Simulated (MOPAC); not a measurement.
# Run report: SiBrClF2, frequency calculation

System: SiBrClF2.
Method: MNDO, closed shell (MOPAC 23.2.5).

The geometry was optimised with MNDO.

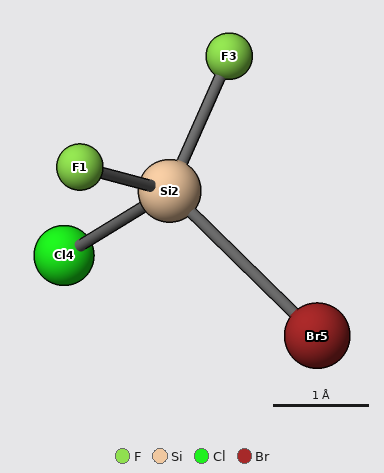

**Figure 1.** The structure (ball-and-stick view, seen at a tilt; atoms are numbered from 1 in the order of the input). Bond lengths as drawn: Br–Si 2.22 Å, Cl–Si 2.10 Å and F–Si 1.58 Å.

## The input (job.mop)
```
force thermo(200,600,200) singlet mndo aux(precision=6) threads=1
frequencies of BrClF2Si
F[Si](F)(Cl)Br
F      1.313853 +1    -1.027691 +1     0.229625 +1
Si     0.050055 +1    -0.090746 +1     0.097369 +1
F     -0.635296 +1    -0.167576 +1     1.517556 +1
Cl    -1.250404 +1    -0.806988 +1    -1.392435 +1
Br     0.607868 +1     1.987030 +1    -0.446201 +1
```

Machine: 1 thread of Intel Xeon (Granite Rapids), 192 GiB of memory available, shared host.

Command:
```bash
mopac job.mop
```

## Log
```
MOPAC v23.2.5
MNDO CALCULATION RESULTS

 *  MNDO       - The MNDO Hamiltonian to be used
 *  SINGLET    - SPIN STATE DEFINED AS A SINGLET
 *  FORCE      - FORCE CALCULATION SPECIFIED
 *  THREADS=1  - MULTI-THREADING NOT USED
 *  AUX        - OUTPUT AUXILIARY INFORMATION
 *  THERMO     - THERMODYNAMIC QUANTITIES TO BE CALCULATED
force thermo(200,600,200) singlet mndo aux(precision=6) threads=1
 frequencies of BrClF2Si
 F[Si](F)(Cl)Br
   ATOM   CHEMICAL          X               Y               Z
  NUMBER   SYMBOL      (ANGSTROMS)     (ANGSTROMS)     (ANGSTROMS)

     1       F          1.31385300  *  -1.02769100  *   0.22962500  *
     2      Si          0.05005500  *  -0.09074600  *   0.09736900  *
     3       F         -0.63529600  *  -0.16757600  *   1.51755600  *
     4      Cl         -1.25040400  *  -0.80698800  *  -1.39243500  *
     5      Br          0.60786800  *   1.98703000  *  -0.44620100  *

          CARTESIAN COORDINATES

    NO.       ATOM           X           Y           Z

     1         F          1.3139     -1.0277      0.2296
     2        Si          0.0501     -0.0907      0.0974
     3         F         -0.6353     -0.1676      1.5176
     4        Cl         -1.2504     -0.8070     -1.3924
     5        Br          0.6079      1.9870     -0.4462

           Empirical Formula: F2 Si Cl Br  =     5 atoms

      MOLECULAR POINT GROUP   :   Cs

 SINGLET STATE CALCULATION

      RHF CALCULATION, NO. OF DOUBLY OCCUPIED LEVELS = 16

          HEAT OF FORMATION =    -233.961019 KCALS/MOLE

          CARTESIAN COORDINATE DERIVATIVES

   NUMBER  ATOM         X            Y            Z

     1       F      0.001255    -0.000155     0.001294
     2      Si      0.003213     0.002229     0.000677
     3       F     -0.002380     0.000128    -0.000682
     4      Cl     -0.000132    -0.001146    -0.000540
     5      Br     -0.001956    -0.001056    -0.000748

 DIPOLE           X         Y         Z       TOTAL
 POINT-CHG.    -0.053     0.068     0.595     0.601
 HYBRID        -0.318     0.408    -0.150     0.539
 SUM           -0.371     0.476     0.445     0.750

          GRADIENT NORM =   0.00568

          MOLECULAR WEIGHT =  181.44

          ROTATIONAL CONSTANTS IN CM(-1)

          A =    0.08589964   B =    0.04200178   C =    0.03513061

           PRINCIPAL MOMENTS OF INERTIA IN UNITS OF 10**(-40)*GRAM-CM**2

          A =      325.8774   B =      666.4659   C =      796.8194

          ORIENTATION OF MOLECULE IN FORCE CALCULATION

    NO.       ATOM         X         Y         Z

     1          F      -1.9649    0.4949   -0.4376
     2         Si      -0.3861    0.4949   -0.4376
     3          F      -0.0020    2.0263   -0.4376
     4         Cl       0.3547   -0.4545   -2.1620
     5         Br       0.4460   -0.5717    1.3212

    FIRST DERIVATIVES WILL BE USED IN THE CALCULATION OF SECOND DERIVATIVES

          ESTIMATED TIME TO COMPLETE CALCULATION =        0.00 SECONDS

    FOR POINT-GROUP Cs   THERE ARE   2 UNIQUE SYMMETRY FUNCTIONS.

 STEP:   1 TIME =     0.00 SECS, INTEGRAL =      0.00 TIME LEFT: 172800.00
 STEP:   2 TIME =     0.00 SECS, INTEGRAL =      0.00 TIME LEFT: 172800.00
 STEP:   3 TIME =     0.00 SECS, INTEGRAL =      0.00 TIME LEFT: 172800.00
 STEP:   4 TIME =     0.00 SECS, INTEGRAL =      0.01 TIME LEFT: 172799.99
 STEP:   5 TIME =     0.00 SECS, INTEGRAL =      0.01 TIME LEFT: 172799.99
 STEP:   6 TIME =     0.00 SECS, INTEGRAL =      0.01 TIME LEFT: 172799.99
 STEP:   7                       INTEGRAL =      0.01 TIME LEFT: 172799.99
 STEP:   8                       INTEGRAL =      0.01 TIME LEFT: 172799.99
 STEP:   9                       INTEGRAL =      0.01 TIME LEFT: 172799.99
 STEP:  10 TIME =     0.00 SECS, INTEGRAL =      0.01 TIME LEFT: 172799.99
 STEP:  11 TIME =     0.00 SECS, INTEGRAL =      0.01 TIME LEFT: 172799.99
 STEP:  12 TIME =     0.00 SECS, INTEGRAL =      0.02 TIME LEFT: 172799.98
 STEP:  13 TIME =     0.00 SECS, INTEGRAL =      0.02 TIME LEFT: 172799.98
 STEP:  14 TIME =     0.00 SECS, INTEGRAL =      0.02 TIME LEFT: 172799.98
 STEP:  15 TIME =     0.00 SECS, INTEGRAL =      0.02 TIME LEFT: 172799.98

(To convert to Hartree/Bohr^2, multiply by (10^(-21) x N x a0^2)/(4.184 x 627.51) =  0.0642)

           FORCE MATRIX IN MILLIDYNES/ANGSTROM

                  F  1      Si  2       F  3      Cl  4      Br  5
 ------------------------------------------------------------------
     F    1   7.335911
    Si    2   6.798944  12.609969
     F    3   0.581121   6.799283   7.335911
    Cl    4   0.332791   2.566118   0.332887   3.089126
    Br    5   0.291746   2.142585   0.291637   0.188011   2.648477

          HEAT OF FORMATION =    -233.961019 KCALS/MOLE

          ZERO POINT ENERGY       5.996 KCAL/MOL

           NORMAL COORDINATE ANALYSIS (Total motion = 1 Angstrom)

   Root No.       1         2         3         4         5         6         7         8

                 1 A'      1 A"      2 A"      2 A'      3 A'      4 A'      5 A'      6 A'

                 124.7     174.1     235.6     251.1     304.2     443.4     579.9    1018.3

           1   -0.0919    0.0486    0.2026    0.0281   -0.0380   -0.1913   -0.0717    0.3343
           2    0.1540   -0.0534   -0.1841   -0.1282   -0.2956   -0.1127   -0.0140   -0.0066
           3   -0.0041    0.3684   -0.0600    0.2969   -0.1050    0.0440   -0.0440   -0.0000
           4   -0.0926    0.0481    0.1957    0.0252   -0.0384   -0.1623   -0.0503   -0.1899
           5    0.1187    0.0375    0.1527   -0.0323    0.0492    0.2081    0.0645    0.2434
           6    0.0423    0.0000    0.0000   -0.0611    0.0926   -0.1572    0.4842    0.0038
           7   -0.1271   -0.0399   -0.1293    0.1175    0.2959    0.1558    0.0311   -0.0749
           8    0.1266    0.0601    0.2413   -0.0585   -0.0351    0.1581    0.0661   -0.3258
           9   -0.0041   -0.3684    0.0600    0.2969   -0.1050    0.0440   -0.0440   -0.0000
          10    0.1099    0.0896   -0.1162    0.0689   -0.0791    0.0615    0.0970    0.0061
          11   -0.1409    0.0699   -0.0907   -0.0884    0.1013   -0.0789   -0.1244   -0.0078
          12    0.2829    0.0000   -0.0000   -0.0224    0.1547   -0.0986   -0.2429   -0.0133
          13    0.0358   -0.0588   -0.0346   -0.0741   -0.0128    0.0382   -0.0157    0.0024
          14   -0.0459   -0.0458   -0.0270    0.0950    0.0164   -0.0489    0.0201   -0.0030
          15   -0.1385   -0.0000   -0.0000   -0.1098   -0.0513    0.0781   -0.0415    0.0046

   Root No.       9

                 3 A"

                1063.1

           1   -0.3228
           2   -0.0028
           3   -0.0006
           4    0.2771
           5    0.2162
           6    0.0000
           7   -0.0813
           8   -0.3124
           9    0.0006
          10   -0.0017
          11   -0.0013
          12   -0.0000
          13   -0.0006
          14   -0.0005
          15   -0.0000

           MASS-WEIGHTED COORDINATE ANALYSIS (NORMAL COORDINATES)

   Root No.       1         2         3         4         5         6         7         8

                 1 A'      1 A"      2 A"      2 A'      3 A'      4 A'      5 A'      6 A'

                 124.7     174.1     235.6     251.1     304.2     443.4     579.9    1018.3

           1   -0.1445    0.0840    0.3719    0.0472   -0.0686   -0.3379   -0.0978    0.5532
           2    0.2422   -0.0922   -0.3379   -0.2152   -0.5340   -0.1990   -0.0192   -0.0110
           3   -0.0064    0.6366   -0.1102    0.4984   -0.1897    0.0777   -0.0600   -0.0001
           4   -0.1770    0.1011    0.4367    0.0515   -0.0843   -0.3485   -0.0834   -0.3821
           5    0.2269    0.0789    0.3407   -0.0660    0.1080    0.4468    0.1069    0.4898
           6    0.0809    0.0000    0.0000   -0.1247    0.2033   -0.3375    0.8030    0.0076
           7   -0.1998   -0.0690   -0.2373    0.1972    0.5346    0.2752    0.0424   -0.1239
           8    0.1991    0.1039    0.4429   -0.0982   -0.0634    0.2793    0.0902   -0.5392
           9   -0.0064   -0.6366    0.1102    0.4984   -0.1896    0.0777   -0.0600   -0.0001
          10    0.2361    0.2116   -0.2915    0.1581   -0.1951    0.1485    0.1808    0.0138
          11   -0.3027    0.1651   -0.2274   -0.2027    0.2501   -0.1903   -0.2318   -0.0177
          12    0.6077    0.0000   -0.0000   -0.0513    0.3818   -0.2380   -0.4525   -0.0300
          13    0.1155   -0.2082   -0.1304   -0.2550   -0.0473    0.1383   -0.0439    0.0080
          14   -0.1481   -0.1625   -0.1017    0.3269    0.0607   -0.1772    0.0563   -0.0103
          15   -0.4466   -0.0000   -0.0000   -0.3780   -0.1899    0.2828   -0.1161    0.0156

   Root No.       9

                 3 A"

                1063.1

           1   -0.5162
           2   -0.0045
           3   -0.0009
           4    0.5388
           5    0.4203
           6    0.0000
           7   -0.1300
           8   -0.4996
           9    0.0009
          10   -0.0037
          11   -0.0029
          12   -0.0000
          13   -0.0019
          14   -0.0015
          15   -0.0000

          DESCRIPTION OF VIBRATIONS

 VIBRATION          1    1A'         ATOM PAIR     ENERGY CONTRIBUTION    RADIAL
 FREQUENCY           124.73         Si2 -- Br5         +31.2% (165.0%)      3.3%
 TRANSITION DIPOLE   1.1081         Si2 -- Cl4         +30.1% (161.9%)      0.3%
 TRAVEL (Ang.)       0.1942         Si2 -- F 3         +19.4% (129.9%)     11.8%
 REDUCED MASS       14.3328         F 1 -- Si2         +19.4% (129.9%)     11.8%
 EFFECTIVE MASS     45.6505
 FORCE CONSTANT      0.1314

 VIBRATION          2    1A"         ATOM PAIR     ENERGY CONTRIBUTION    RADIAL
 FREQUENCY           174.14         F 1 -- Si2         +33.9% ( 80.0%)      0.1%
 TRANSITION DIPOLE   0.3462         Si2 -- F 3         +33.9% ( 80.0%)      0.1%
 TRAVEL (Ang.)       0.2301         Si2 -- Br5         +17.0% ( 56.8%)      0.0%
 REDUCED MASS        7.3109         Si2 -- Cl4         +15.2% ( 53.6%)      0.0%
 EFFECTIVE MASS     23.4172
 FORCE CONSTANT      0.1306

 VIBRATION          3    2A"         ATOM PAIR     ENERGY CONTRIBUTION    RADIAL
 FREQUENCY           235.59         Si2 -- Cl4         +31.2% (177.2%)      0.0%
 TRANSITION DIPOLE   2.4432         Si2 -- Br5         +30.2% (174.4%)      0.0%
 TRAVEL (Ang.)       0.2179         Si2 -- F 3         +19.3% (139.5%)      0.9%
 REDUCED MASS        6.0256         F 1 -- Si2         +19.3% (139.5%)      0.9%
 EFFECTIVE MASS     27.5697
 FORCE CONSTANT      0.1971

 VIBRATION          4    2A'         ATOM PAIR     ENERGY CONTRIBUTION    RADIAL
 FREQUENCY           251.10         Si2 -- Br5         +32.3% ( 57.3%)     81.5%
 TRANSITION DIPOLE   2.5495         Si2 -- F 3         +29.6% ( 54.8%)      0.0%
 TRAVEL (Ang.)       0.1531         F 1 -- Si2         +29.6% ( 54.8%)      0.0%
 REDUCED MASS       11.4512         Si2 -- Cl4          +8.5% ( 29.4%)      4.3%
 EFFECTIVE MASS     38.3091
 FORCE CONSTANT      0.4254

 VIBRATION          5    3A'         ATOM PAIR     ENERGY CONTRIBUTION    RADIAL
 FREQUENCY           304.19         Si2 -- F 3         +31.1% ( 64.4%)      0.0%
 TRANSITION DIPOLE   2.1298         F 1 -- Si2         +31.1% ( 64.4%)      0.0%
 TRAVEL (Ang.)       0.1857         Si2 -- Br5         +19.5% ( 51.0%)     47.8%
 REDUCED MASS        6.4267         Si2 -- Cl4         +18.2% ( 49.3%)     96.8%
 EFFECTIVE MASS     25.9102
 FORCE CONSTANT      0.3504

 VIBRATION          6    4A'         ATOM PAIR     ENERGY CONTRIBUTION    RADIAL
 FREQUENCY           443.36         Si2 -- Br5         +31.0% (105.3%)     93.9%
 TRANSITION DIPOLE   4.1328         Si2 -- Cl4         +28.2% (100.4%)     21.9%
 TRAVEL (Ang.)       0.1369         Si2 -- F 3         +20.4% ( 85.4%)      0.0%
 REDUCED MASS        8.1138         F 1 -- Si2         +20.4% ( 85.4%)      0.0%
 EFFECTIVE MASS     31.9657
 FORCE CONSTANT      0.9397

 VIBRATION          7    5A'         ATOM PAIR     ENERGY CONTRIBUTION    RADIAL
 FREQUENCY           579.94         Si2 -- Cl4         +38.1% ( 97.5%)     92.4%
 TRANSITION DIPOLE   6.6230         Si2 -- Br5         +21.5% ( 73.2%)     56.0%
 TRAVEL (Ang.)       0.0869         Si2 -- F 3         +20.2% ( 70.9%)      0.0%
 REDUCED MASS       15.3921         F 1 -- Si2         +20.2% ( 70.9%)      0.0%
 EFFECTIVE MASS     30.6826
 FORCE CONSTANT      3.0501

 VIBRATION          8    6A'         ATOM PAIR     ENERGY CONTRIBUTION    RADIAL
 FREQUENCY          1018.34         F 1 -- Si2         +38.2% ( 75.9%)     77.7%
 TRANSITION DIPOLE   5.5009         Si2 -- F 3         +38.2% ( 75.9%)     77.7%
 TRAVEL (Ang.)       0.0925         Si2 -- Cl4         +11.9% ( 42.4%)     38.4%
 REDUCED MASS        7.7444         Si2 -- Br5         +11.7% ( 42.1%)     38.4%
 EFFECTIVE MASS     22.3674
 FORCE CONSTANT      4.7318

 VIBRATION          9    3A"         ATOM PAIR     ENERGY CONTRIBUTION    RADIAL
 FREQUENCY          1063.06         F 1 -- Si2         +36.7% ( 78.8%)     86.0%
 TRANSITION DIPOLE   5.5671         Si2 -- F 3         +36.7% ( 78.8%)     86.0%
 TRAVEL (Ang.)       0.0848         Si2 -- Cl4         +13.3% ( 47.5%)      0.0%
 REDUCED MASS        8.8236         Si2 -- Br5         +13.3% ( 47.5%)      0.0%
 EFFECTIVE MASS     23.0290
 FORCE CONSTANT      5.8751

      SYMMETRY NUMBER FOR POINT-GROUP Cs  =  1

          SYSTEM IS A GROUND STATE

 F[Si](F)(Cl)Br
 frequencies of BrClF2Si

          MOLECULE IS NOT LINEAR

          THERE ARE  9 GENUINE VIBRATIONS IN THIS SYSTEM
          THIS THERMODYNAMICS CALCULATION IS LIMITED TO
          MOLECULES WHICH HAVE NO INTERNAL ROTATIONS

                    CALCULATED THERMODYNAMIC PROPERTIES
                                          *
   TEMP. (K)   PARTITION FUNCTION   H.O.F.    ENTHALPY  HEAT CAPACITY ENTROPY
                                   KCAL/MOL   CAL/MOLE    CAL/K/MOL  CAL/K/MOL

 298.00  VIB.     0.1294D+02                  2007.2592    12.1334    11.8234
         ROT.     0.4693D+06                   888.2803     2.9808    28.9316
         INT.     0.6072D+07                  2895.5395    15.1142    40.7551
         TRA.     0.2363D+28                  1480.4672     4.9680    41.4916
         TOT.                     -233.961    4376.0067    20.0822    82.2467

 200.00  VIB.     0.4138D+01                   930.8316     9.6382     7.4763
         ROT.     0.2580D+06                   596.1613     2.9808    27.7430
         INT.     0.1068D+07                  1526.9929    12.6190    35.2193
         TRA.     0.1299D+28                   993.6021     4.9680    39.5105
         TOT.                     -235.816    2520.5950    17.5870    74.7297

 400.00  VIB.     0.3951D+02                  3336.1806    13.8064    15.6466
         ROT.     0.7298D+06                  1192.3226     2.9808    29.8091
         INT.     0.2884D+08                  4528.5032    16.7872    45.4557
         TRA.     0.3674D+28                  1987.2043     4.9680    42.9540
         TOT.                     -231.821    6515.7074    21.7552    88.4098

 600.00  VIB.     0.2709D+03                  6302.9698    15.6258    21.6364
         ROT.     0.1341D+07                  1788.4838     2.9808    31.0177
         INT.     0.3631D+09                  8091.4536    18.6066    52.6542
         TRA.     0.6750D+28                  2980.8064     4.9680    44.9684
         TOT.                     -227.265   11072.2600    23.5746    97.6226

   *: NOTE: HEATS OF FORMATION ARE RELATIVE TO THE
            ELEMENTS IN THEIR STANDARD STATE AT 298K
              (=  Standard Enthalpy of Formation).

            Hvib:  Zero-point energy is not included.
                   frequencies of less than zero cm-1 are not included.
            Hrot = (3/2)RT
            Htra = (3/2)RT + pV = (5/2)RT

            Heat capacity is Cp, not Cv

           FORCE CONSTANT IN CARTESIAN COORDINATES (Millidynes/A)

    ATOM   CHEMICAL       X               Y               Z
   NUMBER   SYMBOL  FORCE CONSTANT  FORCE CONSTANT  FORCE CONSTANT

      1       F        7.307939        0.501338        0.384198
      2      Si        8.570659        8.279490        4.041090
      3       F        0.931829        6.877448        0.384198
      4      Cl        0.577065        0.816710        2.095881
      5      Br        0.529667        0.759669        1.692318

 *                    *
 * JOB ENDED NORMALLY *
 *                    *

 TOTAL JOB TIME:             0.02 SECONDS

 == MOPAC DONE ==
```

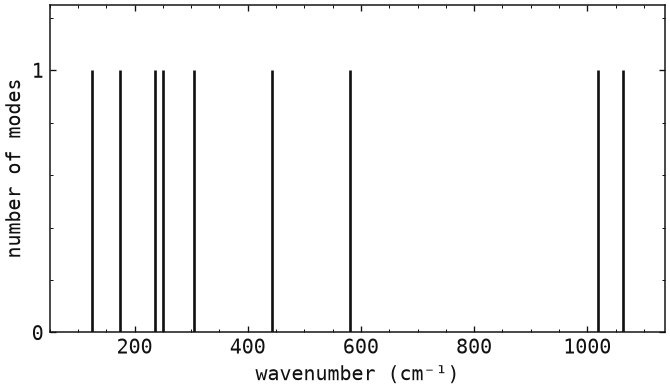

**Figure 2.** Harmonic vibrational wavenumbers from the force constants; neighbouring modes closer than 4 cm⁻¹ are counted in one stick. 9 modes from 125 to 1063 cm⁻¹, none imaginary.

## Key numbers

- outcome: converged
- heat of formation: −233.96 kcal/mol
- basis functions: 20
- zero-point energy: 0.009556 hartree
- wavenumbers, lowest and highest: 125 and 1063 cm⁻¹
- peak memory: 0.073 GiB

## Notes

MOPAC's energies along a path are heats of formation.
